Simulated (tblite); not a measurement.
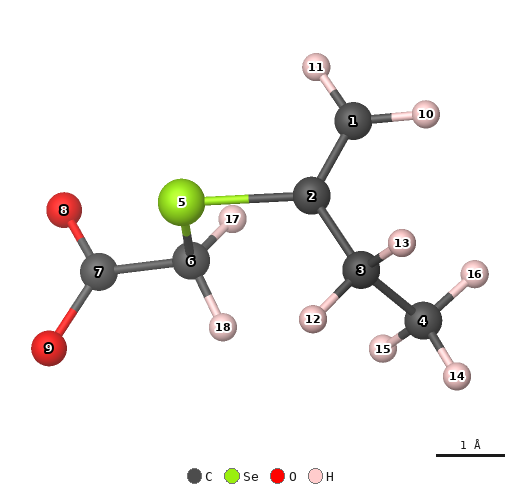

C$_{6}$H$_{9}$O$_{2}$Se (charge −1), before the relaxation. The picture is a ball-and-stick view, seen at a tilt.

These are results of tblite 0.8.0, GFN2-xTB geometry optimisation, gas phase, not measurements.

```xyz
18

C    -0.0406   -2.1050   -0.4902
C    -0.5027   -1.0292    0.1697
C    -1.7867   -0.3706   -0.1915
C    -1.6980    0.3460   -1.5539
Se    0.4947   -0.3928    1.7090
C     1.5262    0.8316    0.5919
C     2.5782    1.4944    1.4245
O     3.7141    0.9590    1.5709
O     2.2959    2.6717    2.0974
H    -0.6066   -2.5083   -1.3268
H     0.8744   -2.5865   -0.1977
H    -2.0667    0.3811    0.5805
H    -2.6144   -1.1225   -0.2175
H    -2.6537    0.8483   -1.7700
H    -0.8916    1.1075   -1.5255
H    -1.4960   -0.3924   -2.3429
H     2.0093    0.2757   -0.2347
H     0.8555    1.5983    0.1685
```

Predict the outcome.

Answer. The energy falls by 28.4 kcal/mol in 98 geometry steps. The atom that moves furthest after the best rigid fit is H17 (1.23 Å). Largest moves by element: H 1.23 Å, O 1.01 Å, Se 1.01 Å, C 0.48 Å. Near-neighbour distances that change, for instance: Se5–O8 3.494 → 2.492 Å, C7–O9 1.385 → 1.227 Å, C6–C7 1.496 → 1.573 Å, C3–H13 1.119 → 1.096 Å. Among the angles between lasting bonds that change: O8–C7–O9 119.1° → 130.0°, C2–Se5–C6 91.3° → 101.1°, Se5–C6–C7 109.3° → 99.7°. Among other motions, groups turn about C6–C7 by about 90°, C2–Se5 by about 55°. The run took 0.96 s on 1 thread of Intel(R) Xeon(R) Processor @ 2.70GHz (shared host).

Step by step:

```csv
step,"E − E(0), kcal/mol"
0,0.00
1,-16.68
2,-17.67
3,-18.39
4,-18.63
5,-18.69
6,-18.76
7,-18.83
8,-18.85
9,-18.91
10,-18.94
15,-19.04
19,-19.07
24,-19.10
29,-19.13
33,-19.14
38,-19.16
42,-19.18
47,-19.23
52,-19.54
56,-21.73
61,-25.22
66,-26.13
70,-26.46
75,-27.07
79,-27.86
84,-28.23
89,-28.36
93,-28.37
98,-28.37
```

The structure at the end:

```xyz
18

C    -0.3005   -2.5059   -0.5108
C    -0.3071   -1.2714   -0.0214
C    -1.4952   -0.3682   -0.1955
C    -1.4611    0.3516   -1.5430
Se    1.2084   -0.6760    1.0534
C     1.2564    1.2181    0.6174
C     2.4555    1.6701    1.5290
O     2.9385    0.7208    2.1786
O     2.7760    2.8540    1.5081
H    -1.1488   -2.9213   -1.0374
H     0.5581   -3.1461   -0.3918
H    -1.5175    0.3680    0.6113
H    -2.4132   -0.9629   -0.1320
H    -2.3350    0.9924   -1.6596
H    -0.5682    0.9666   -1.6219
H    -1.4479   -0.3736   -2.3548
H     1.4688    1.3645   -0.4455
H     0.3243    1.7256    0.8776
```

After the run, drawn alike:

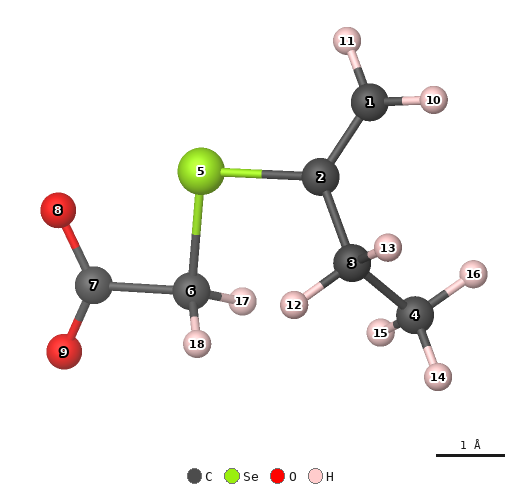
